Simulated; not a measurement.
**Re⁺ in [Xe] 4f14 5d5 6s0.5 6p0.5: an all-electron calculation**

What are the levels of the rhenium ion Re+, how large are its shells, and how does its energy divide?

Method: scalar-relativistic Kohn-Sham, PBEsol, spin-polarised, spherical densities, finite nucleus; open shells are filled with parallel spins first. Code: a radial shooting solver on a logarithmic mesh, Libxc functionals.

**1. The atom as given**

| Property | Result |
| --- | --- |
| element | rhenium (Z = 75) |
| charge | +1 |
| electrons | 74 |
| configuration | [Xe] 4f14 5d5 6s0.5 6p0.5 |
| nuclear rms radius | 5.3698 fm |

In the logs a row gives level, spin channel, occupation and eigenvalue; Etot, Ekin, Encl (electron-nucleus), Eh (Hartree) and Exc are energies, all in hartree; err is the last residual, it the number of iterations.

**2. The run**

The run's settings:

```text
Z 75
configuration [Xe] 4f14 5d5 6s0.5 6p0.5 7s0 5f0 6d0 7p0
relativity scalar-relativistic
functional pbe_sol,pbe_sol
spin polarised
nucleus finite rms 5.3698 fm
c 137.035999084
```

On the command line:

```bash
$ python run_ks.py task.json out
```

This one command runs every case of the session in turn.

Standard output:

```text
1s      1   1.0000       -2631.92338611
2s      1   1.0000        -456.61580687
2p      1   3.0000        -398.67870452
3s      1   1.0000        -105.93480016
3p      1   3.0000         -88.84345495
3d      1   5.0000         -69.42786636
4s      1   1.0000         -22.33078459
4p      1   3.0000         -16.72170270
4d      1   5.0000          -9.67712747
4f      1   7.0000          -1.86021290
5s      1   1.0000          -3.46601573
5p      1   3.0000          -2.07349054
5d      1   5.0000          -0.54436606
6s      1   0.5000          -0.51843844
6p      1   0.5000          -0.28950638
7s      1   0.0000          -0.13822590
5f      1   0.0000          -0.04118827
6d      1   0.0000          -0.09656440
7p      1   0.0000          -0.08870551
1s      2   1.0000       -2631.92314384
2s      2   1.0000        -456.60674534
2p      2   3.0000        -398.67129901
3s      2   1.0000        -105.93149023
3p      2   3.0000         -88.83977985
3d      2   5.0000         -69.42155137
4s      2   1.0000         -22.32226382
4p      2   3.0000         -16.71352325
4d      2   5.0000          -9.66731322
4f      2   7.0000          -1.84151422
5s      2   1.0000          -3.38731972
5p      2   3.0000          -1.96940665
5d      2   0.0000          -0.40671928
6s      2   0.0000          -0.39037470
6p      2   0.0000          -0.18095480
7s      2   0.0000          -0.08985091
5f      2   0.0000          -0.03130658
6d      2   0.0000          -0.05470345
7p      2   0.0000          -0.06224592
Etot -16684.33335163124
Ekin 18428.662320534866
Encl -41277.09124042837
Eh 6489.580352160367
Exc -325.4847838981006
err 7.289609973681604e-09
it 15
```

Run time: 0.64 s. Hardware: 1 thread of Intel Xeon Platinum 8259CL at 2.50GHz, shared host; peak memory 0.25 GiB.

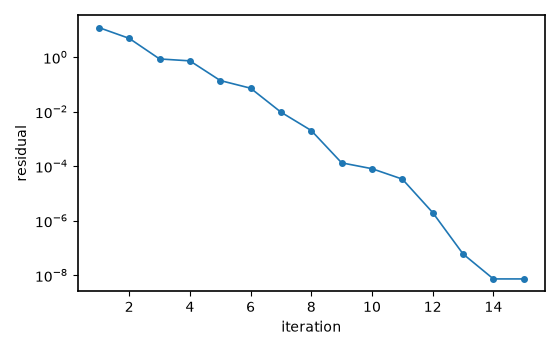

Residual of the self-consistent cycle.

**3. Radial structure**

Sizes of the orbitals, from the radial functions (bohr):

| level | occupation | energy (eV) | <r> | outermost maximum (interpolated) | 90 % within | nodes |
| --- | --- | --- | --- | --- | --- | --- |
| 1s up | 1 | -71618 | 0.01804 | 0.0112 | 0.0329 | 0 |
| 1s down | 1 | -71618 | 0.01804 | 0.0112 | 0.0329 | 0 |
| 2s up | 1 | -12425.1 | 0.07625 | 0.0645 | 0.118 | 1 |
| 2s down | 1 | -12424.9 | 0.07624 | 0.0645 | 0.118 | 1 |
| 2p up | 3 | -10848.6 | 0.06835 | 0.0530 | 0.111 | 0 |
| 2p down | 3 | -10848.4 | 0.06835 | 0.0530 | 0.111 | 0 |
| 3s up | 1 | -2882.6 | 0.1975 | 0.182 | 0.290 | 2 |
| 3s down | 1 | -2882.5 | 0.1975 | 0.182 | 0.290 | 2 |
| 3p up | 3 | -2417.6 | 0.1979 | 0.180 | 0.296 | 1 |
| 3p down | 3 | -2417.5 | 0.1979 | 0.180 | 0.296 | 1 |
| 3d up | 5 | -1889.2 | 0.1793 | 0.147 | 0.278 | 0 |
| 3d down | 5 | -1889.1 | 0.1793 | 0.147 | 0.278 | 0 |
| 4s up | 1 | -607.65 | 0.4407 | 0.413 | 0.633 | 3 |
| 4s down | 1 | -607.42 | 0.4407 | 0.413 | 0.633 | 3 |
| 4p up | 3 | -455.02 | 0.4687 | 0.433 | 0.681 | 2 |
| 4p down | 3 | -454.80 | 0.4687 | 0.433 | 0.681 | 2 |
| 4d up | 5 | -263.33 | 0.5002 | 0.443 | 0.749 | 1 |
| 4d down | 5 | -263.06 | 0.5000 | 0.443 | 0.749 | 1 |
| 5s up | 1 | -94.315 | 1.040 | 0.939 | 1.49 | 4 |
| 5s down | 1 | -92.174 | 1.031 | 0.935 | 1.48 | 4 |
| 5p up | 3 | -56.423 | 1.213 | 1.06 | 1.77 | 3 |
| 5p down | 3 | -53.590 | 1.199 | 1.06 | 1.75 | 3 |
| 4f up | 7 | -50.619 | 0.5828 | 0.417 | 0.960 | 0 |
| 4f down | 7 | -50.110 | 0.5782 | 0.416 | 0.949 | 0 |
| 5d up | 5 | -14.813 | 1.825 | 1.42 | 2.84 | 2 |
| 6s up | 0.5 | -14.107 | 2.779 | 2.43 | 4.03 | 5 |
| 5d down | 0 | -11.067 | 1.829 | 1.40 | 2.87 | 2 |
| 6p up | 0.5 | -7.878 | 3.640 | 3.11 | 5.37 | 4 |
| 7s up | 0 | -3.761 | 6.835 | 6.31 | 9.72 | 6 |

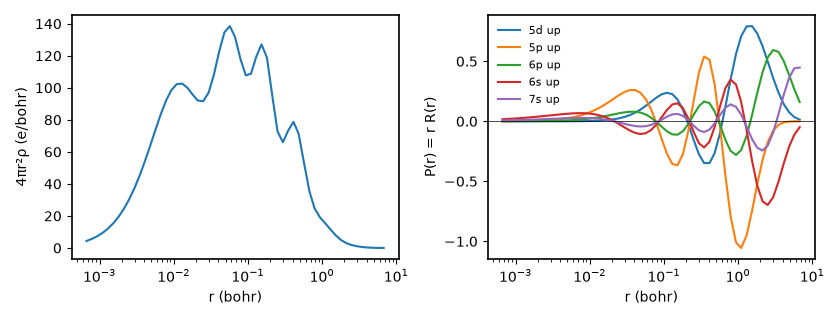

Left: shells in the radial density. Right: radial functions of the outer levels.

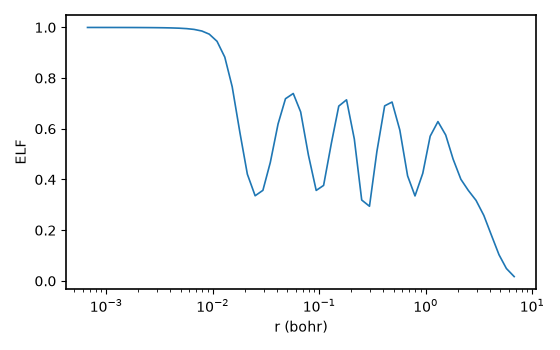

Electron localisation function against radius.

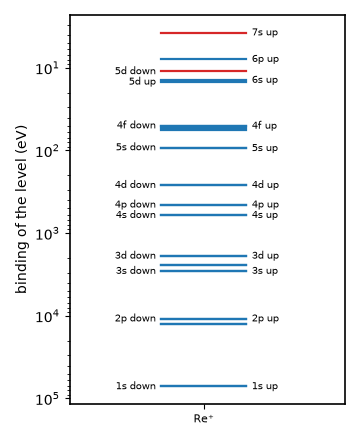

Level scheme on a logarithmic scale; filled levels blue, empty ones red.

Radial Coulomb (F) and exchange (G) integrals, eV:

| integral | shells | value |
| --- | --- | --- |
| F0 | 6p, 6p | 6.743 |
| F2 | 6p, 6p | 3.640 |
| F0 | 6p, 6s | 7.533 |
| G1 | 6p, 6s | 4.535 |
| F0 | 6p, 5d | 8.221 |
| F2 | 6p, 5d | 2.829 |
| G1 | 6p, 5d | 1.570 |
| G3 | 6p, 5d | 1.203 |
| F0 | 6p, 4f | 8.973 |
| F2 | 6p, 4f | 0.880 |

X-ray form factor f at sin θ/λ (1/Å): 0.05: 73.02, 0.15: 67.09, 0.25: 59.78, 0.4: 49.84, 0.6: 39.59, 1: 26.14, 1.5: 17.71.

**4. What came out**

| quantity | value |
| --- | --- |
| total energy | -16684.3334 hartree |
| exchange-correlation share of it | 1.95 % |
| −T/E | 1.1045 |
| highest occupied level | 6p up, -7.878 eV |
| most extended occupied level | 6p up, <r> = 3.64 bohr |
| radius at density 0.001 e/bohr³ | 4.32 bohr |
| maxima of the radial density | 4 |

The radial density shows 4 maxima for 6 occupied principal shells; where shells overlap, one shows as a shoulder or not at all. Relativity lifts −T/E to 1.105. This is not the tabulated ground configuration, so its levels and sizes aren't those of the ground state, and no measured value stands beside it.
